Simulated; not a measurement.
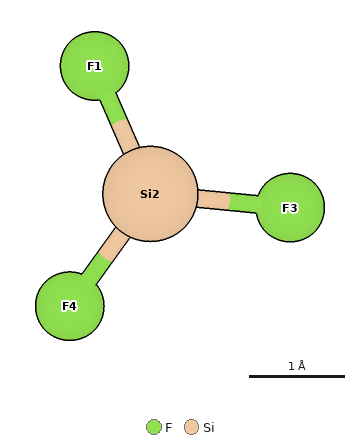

*The input geometry (ball-and-stick view, seen on its broad side; atoms are numbered from 1 in the order of the input).*

**Geometry relaxation, with input and output: SiF3**

The run: geometry relaxation of SiF3, multiplicity 2. Method and program: r2SCAN/def2-SVP, UKS.

Figures and captions count atoms from 1; the log counts them from 0 in places.

Log:
```
The last accepted step is kept in runs//last_step.txt (removed where the run ends without a failure and the disk answers)
Functional definition: r2SCAN
  name "r2SCAN"
  parameter k0 = 0.174
  parameter k1 = 0.065
  parameter a1 = 4.9479
  exchange = r2scan_x(k0 = k0, k1 = k1, a1 = a1)
  correlation = r2scan_c
640 factors; their error is unknown
mean field evaluation 1: about -16014.7426 eV, gradient 3.5e1 eV
mean field evaluation 2: about -16006.8946 eV, gradient 6.1e1 eV
mean field evaluation 4: about -16018.4113 eV, gradient 4.5e-1 eV
mean field evaluation 8: about -16018.3639 eV, gradient 2.6e-2 eV
mean field -16018.36385385 eV, -588.6640139919 hartree, gradient 6.2e-5 eV, S^2 0.751613; 0 other end points of the search recorded, 0 dependent functions left out
the calculation of the forces begins
reference -16018.36386263 eV, -588.6640143146 hartree; 21, 20 occupied and 39, 40 virtual orbitals, 640 factors
relax step   1: F+E_penalty+E_count = -16018.36385385 eV  Δ(F+E_penalty+E_count) = +0.000e0 eV  max|allowed force component| = 1.058e0 eV/Å  Δτ_max = 0.0000 Å  (26 SCF iters, accepted)
these checks for a lower state are left out or cut short: starts, cluster_reference, orbital_swaps, neighbouring_geometries, increment
640 factors; their error is unknown
mean field evaluation 16: about -16018.4502 eV, gradient 6.5e-3 eV
mean field -16018.40151266 eV, -588.6653979277 hartree, gradient 8.1e-5 eV, S^2 0.751659; 0 other end points of the search recorded, 0 dependent functions left out
the calculation of the forces begins
reference -16018.40152140 eV, -588.6653982491 hartree; 21, 20 occupied and 39, 40 virtual orbitals, 640 factors
relax step   2: F+E_penalty+E_count = -16018.40151266 eV  Δ(F+E_penalty+E_count) = -3.766e-2 eV  max|allowed force component| = 5.682e-1 eV/Å  Δτ_max = 0.0167 Å  (28 SCF iters, accepted)
these checks for a lower state are left out or cut short: starts, cluster_reference, orbital_swaps, neighbouring_geometries, increment
640 factors; their error is unknown
mean field -16018.41635613 eV, -588.6659434151 hartree, gradient 7.9e-5 eV, S^2 0.751749; 0 other end points of the search recorded, 0 dependent functions left out
the calculation of the forces begins
reference -16018.41636475 eV, -588.6659437321 hartree; 21, 20 occupied and 39, 40 virtual orbitals, 640 factors
relax step   3: F+E_penalty+E_count = -16018.41635613 eV  Δ(F+E_penalty+E_count) = -1.484e-2 eV  max|allowed force component| = 1.974e-1 eV/Å  Δτ_max = 0.0158 Å  (26 SCF iters, accepted)
these checks for a lower state are left out or cut short: starts, cluster_reference, orbital_swaps, neighbouring_geometries, increment
640 factors; their error is unknown
mean field -16018.41749847 eV, -588.6659853954 hartree, gradient 8.4e-5 eV, S^2 0.751731; 0 other end points of the search recorded, 0 dependent functions left out
the calculation of the forces begins
reference -16018.41750714 eV, -588.6659857142 hartree; 21, 20 occupied and 39, 40 virtual orbitals, 640 factors
relax step   4: F+E_penalty+E_count = -16018.41749847 eV  Δ(F+E_penalty+E_count) = -1.142e-3 eV  max|allowed force component| = 1.620e-2 eV/Å  Δτ_max = 0.0099 Å  (26 SCF iters, accepted)
these checks for a lower state are left out or cut short: starts, cluster_reference, orbital_swaps, neighbouring_geometries, increment
640 factors; their error is unknown
mean field evaluation 32: about -16018.4175 eV, gradient 2.8e-5 eV
mean field -16018.41751615 eV, -588.6659860450 hartree, gradient 5.3e-5 eV, S^2 0.751732; 0 other end points of the search recorded, 0 dependent functions left out
the calculation of the forces begins
reference -16018.41752482 eV, -588.6659863637 hartree; 21, 20 occupied and 39, 40 virtual orbitals, 640 factors
relax step   5: F+E_penalty+E_count = -16018.41751615 eV  Δ(F+E_penalty+E_count) = -1.768e-5 eV  max|allowed force component| = 3.627e-4 eV/Å  Δτ_max = 0.0011 Å  (20 SCF iters, accepted)
```

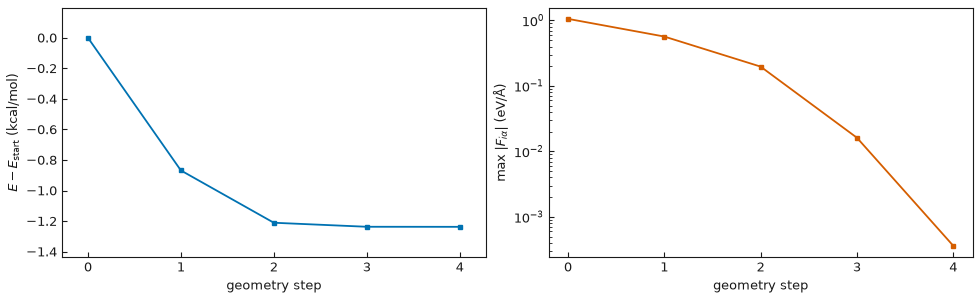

*Progress of the relaxation, step by step (the first geometry is step 0 here and step 1 in the log).*

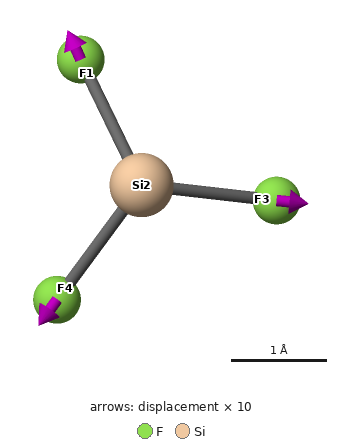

*The starting structure with the displacements as pink arrows, magnified 10 times (ball-and-stick view, seen at a tilt). The two geometries are laid on each other by the best rigid fit.*

The energy falls by 1.24 kcal/mol in 4 geometry steps. The largest force component goes from 1.1 to 0.00036 eV/Å. The largest moves after the best rigid fit, 0.034 Å, are those of F1, F3 and F4. Largest moves by element: F 0.034 Å, Si 0.005 Å. Among the contacts that change: F1–Si2 1.582 → 1.611 Å. (Atoms are counted from 1 in the order of the input.)

```
640 factors; their error is unknown
mean field -16018.41751615 eV, -588.6659860450 hartree, gradient 5.3e-5 eV, S^2 0.751732; 1 other end points of the search recorded, 0 dependent functions left out
the calculation of the forces begins
reference -16018.41752482 eV, -588.6659863637 hartree; 21, 20 occupied and 39, 40 virtual orbitals, 640 factors
Total energy: -16018.41752482 eV, -588.6659863637 hartree
Atom 0 at     1.321359    -1.048668     1.534898 Å, force    -0.000190    -0.000017    -0.000363 eV/Å
Atom 1 at     0.536731    -0.994942     0.129088 Å, force     0.000165    -0.000278     0.000064 eV/Å
Atom 2 at    -0.509953    -2.219189     0.105571 Å, force     0.000273     0.000266     0.000010 eV/Å
Atom 3 at     1.613063    -1.248601    -1.042258 Å, force    -0.000247     0.000029     0.000289 eV/Å
Dipole moment:    -0.131771     0.247867    -0.034129 e Å
```

Trajectory as extended XYZ (Å, eV, eV/Å), 5 frames, from step=1 to step=5:
```
4
Properties=species:S:1:pos:R:3:forces:R:3 step=1 energy=-16018.36385
F     1.3105   -1.0605    1.5048    0.5442   0.0612   1.0583
Si    0.5344   -0.9905    0.1285   -0.4592   0.8565  -0.1216
F    -0.4793   -2.2045    0.1079   -0.8490  -0.8271  -0.0319
F     1.5956   -1.2559   -1.0139    0.7640  -0.0906  -0.9047
4
Properties=species:S:1:pos:R:3:forces:R:3 step=2 energy=-16018.40151
F     1.3153   -1.0539    1.5193    0.2996   0.0167   0.5682
Si    0.5370   -0.9954    0.1292   -0.2712   0.5071  -0.0709
F    -0.4947   -2.2107    0.1066   -0.4463  -0.4592  -0.0149
F     1.6036   -1.2515   -1.0278    0.4179  -0.0646  -0.4825
4
Properties=species:S:1:pos:R:3:forces:R:3 step=3 energy=-16018.41636
F     1.3220   -1.0519    1.5335   -0.0531   0.0499  -0.0561
Si    0.5326   -0.9872    0.1280    0.1052  -0.1974   0.0277
F    -0.5068   -2.2208    0.1060    0.0109   0.0907  -0.0058
F     1.6133   -1.2515   -1.0402   -0.0630   0.0569   0.0342
4
Properties=species:S:1:pos:R:3:forces:R:3 step=4 energy=-16018.41750
F     1.3214   -1.0482    1.5354    0.0014  -0.0067  -0.0031
Si    0.5373   -0.9959    0.1292   -0.0086   0.0162  -0.0022
F    -0.5106   -2.2191    0.1055    0.0066  -0.0034   0.0010
F     1.6132   -1.2482   -1.0428    0.0006  -0.0061   0.0043
4
Properties=species:S:1:pos:R:3:forces:R:3 step=5 energy=-16018.41752
F     1.3214   -1.0487    1.5349   -0.0002   0.0000  -0.0004
Si    0.5367   -0.9949    0.1291    0.0002  -0.0003   0.0001
F    -0.5100   -2.2192    0.1056    0.0003   0.0003   0.0000
F     1.6131   -1.2486   -1.0423   -0.0002   0.0000   0.0003
```

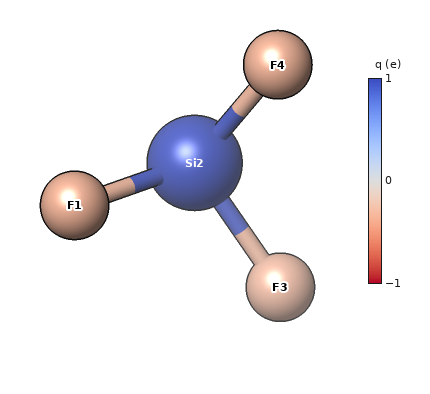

*Mulliken charges, as the colour of each atom (ball-and-stick view, seen at a tilt; atoms are numbered from 1 in the order of the input).*

By element: F −0.32 and Si +0.97 e.

The run was set up as follows.

Input file:
```yaml
crystal:
  periodic: [false, false, false]
  atoms:
    - {symbol: F, position_ang: [1.310500, -1.060500, 1.504800]}
    - {symbol: Si, position_ang: [0.534400, -0.990500, 0.128500]}
    - {symbol: F, position_ang: [-0.479300, -2.204500, 0.107900]}
    - {symbol: F, position_ang: [1.595600, -1.255900, -1.013900]}
basis:
  gaussian:
    orbitals: def2-SVP
magnetization:
  spin_polarized: true
  initial_magnetization: 1
hamiltonian:
  xc: {name: r2SCAN}
relax: {}
```

Command:
```bash
dft run job.yaml --threads 1 --pin off --max-ram 3480MiB --events-out events.jsonl --progress --plain --runs-dir runs
```

Key numbers:

```json
{"quantity": "outcome", "value": "converged"}
{"quantity": "total energy", "value": "−588.665986 hartree"}
{"quantity": "basis functions", "value": "60"}
{"quantity": "largest force", "value": "0.000 eV/Å"}
{"quantity": "⟨S²⟩", "value": "0.752"}
{"quantity": "SCF solution under orbital rotations", "value": "stable"}
{"quantity": "dipole moment", "value": "1.36 D"}
{"quantity": "hardware", "value": "1 thread of Arm Neoverse V2, 24 GiB of memory available, shared host"}
{"quantity": "wall time", "value": "18 s"}
{"quantity": "peak memory", "value": "0.15 GiB"}
```
